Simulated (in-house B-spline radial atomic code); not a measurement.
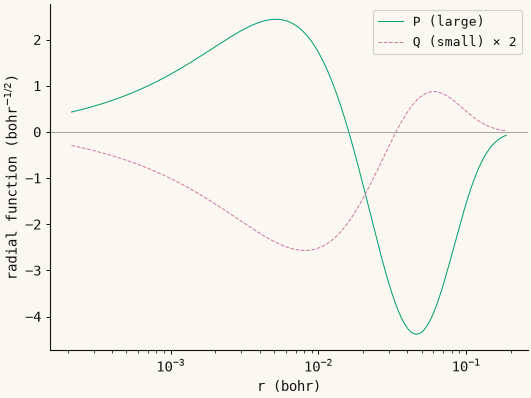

The plutonium ion Pu⁸⁷⁺; electrons: [He] 2s2 2p3 (open shells shared over both j by 2j + 1). Method: Dirac-Coulomb LDA (Slater, VWN5), spherical fractional occupations, Fermi nucleus, basis-set limit; computed with an in-house B-spline radial code.

The plot shows the large and small radial components of one occupied spinor.

Question: Which spinor (n, l, j) is it?

Answer: It is 2s1/2. The spinor has κ = −1: the large component has l = 0 and 1 radial node (r = 0.0161 bohr), the small one has l = 1. The small component carries 3.3 % of the norm; ⟨r⟩ = 0.0534 bohr and the eigenvalue is −32.70 keV. The nodes of P give n − l − 1 and its extent picks the shell; Q has as many nodes as P for κ < 0 and one more for κ > 0.

The run behind this needed 0.28 s (wall time) on one thread (processor not recorded).
